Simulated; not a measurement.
# TmZn: a trial structure relaxed

The task: take a trial cell of TmZn to zero force and stress.

Method: DFT PBE, scalar-relativistic, plane waves, PAW; 4f electrons in the core of a trivalent norm-conserving potential.

## Step 1: The starting structure

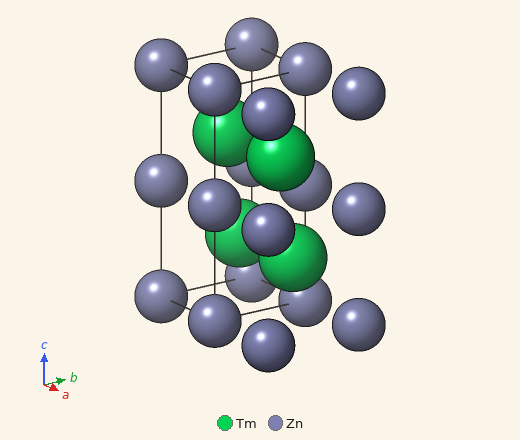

Start, viewed slightly off an axis; thulium green, zinc blue. 2×1×1 cells are drawn. Atoms on the faces are drawn again on the opposite ones.

Coordinates:

```
Tm Zn
1.0
     3.87617    0.00000    0.00000
    -1.93809    3.35686    0.00000
     0.00000    0.00000    6.26065
Tm Zn
2 2
Direct
  0.33333 0.66667 0.25000
  0.66667 0.33333 0.75000
  0.00000 0.00000 0.00000
  0.00000 0.00000 0.50000
```

A structure generator made this guess: species swapped into a database cell of MnTe (P6_3/mmc, No. 194), with Zn on the Mn sites and Tm on the Te sites. The dimensions are guesses.

## Step 2: The guess as it stands, on a coarse mesh

The input, input.yaml:

```yaml
crystal:
  lattice:
    - [3.87617315, 0.0, 0.0]
    - [-1.93808658, 3.35686442, 0.0]
    - [0.0, 0.0, 6.26064626]
  atoms:
    - { symbol: Tm, position: [0.33333333, 0.66666667, 0.25] }
    - { symbol: Tm, position: [0.66666667, 0.33333333, 0.75] }
    - { symbol: Zn, position: [0.0, 0.0, 0.0] }
    - { symbol: Zn, position: [0.0, 0.0, 0.5] }
basis:
  ecutwfc: 690
kpoints:
  mp_grid: { grid: [6, 6, 4] }
hamiltonian:
  xc: pbe
  pseudopotentials:
    kind: paw
    paw: { Tm: "pseudopotentials/pbe/nc/lanthanide_3plus/Tm.nc.paw" }
scf:
  occupations: { method: gaussian, width: 0.1 }
  lower_state_search: "off"
output:
  forces: true
  stress: true
  eigenvalues: true
```

On the command line:

```
$ dft run input.yaml --threads 1 --pin off --max-ram 2560MiB --backend cpu --events-out ev --progress --plain --runs-dir out
```

Log, shortened:

```text
Warning: RAYON_NUM_THREADS=1 ignored (pool sized by the plan → 1); use --threads N
Tm: read from a norm-conserving record beside PAW files; such a site has no one-centre terms, and under a hybrid no exact exchange with its core (scaled_semilocal), whatever hamiltonian.pseudopotentials.frozen_core_exchange says
[...]
Pseudopotentials: kind: paw
Pseudopotential: Tm, nc, valence charge 11, recommended cutoff 680.284656 eV (normal), <dir>
Pseudopotential: Zn, paw, valence charge 12, recommended cutoff 420 eV (normal), Zn.paw
Functional definition: PBE
[...]
Crystal: 4 atoms, lattice volume = 81.462 Å³
Basis set: ecut = 690 eV, 3393 PW (Γ), exchange–correlation on 72×72×108 points (8 copies of the dense FFT grid, shifted against one another)
[...]
SCF converged after 9 iterations
Free energy (F): -9133.389688 eV
[...]
E sigma→0 (E₀):  -9133.372663 eV
Entropy (-TS):   -0.034049 eV (-8.512 meV/atom)
Fermi energy:    11.481463 eV
[...]
--- Forces (eV/Å), atoms counted from 1 ---
  atom   1  Tm     0.00000000    -0.00000000     0.00000000
  atom   2  Tm    -0.00000000     0.00000000     0.00000000
  atom   3  Zn     0.00000000    -0.00000000    -0.00000000
  atom   4  Zn     0.00000000    -0.00000000     0.00000000
[...]
--- Stress (GPa, compression-positive) ---
       15.419923      -0.000000       0.000000
       -0.000000      15.419923       0.000000
        0.000000       0.000000      17.063847
  P = ⅓ Tr σ = 15.9679 GPa (159.679 kbar)
--- Band table (eV; the first three rows and the last of 21) ---
[... band rows left out ...]
[...]
```

Run time: 12 s. Hardware: 1 thread of Intel Xeon at 2.50GHz (Skylake/Cascade Lake), shared host; peak memory 0.41 GiB.

The probe gives pressure 16.0 GPa, largest force 0.00 eV/Å, gap on this mesh none (metal). A cheap, loose relaxation comes first.

(Continued in part 2 of 3.)
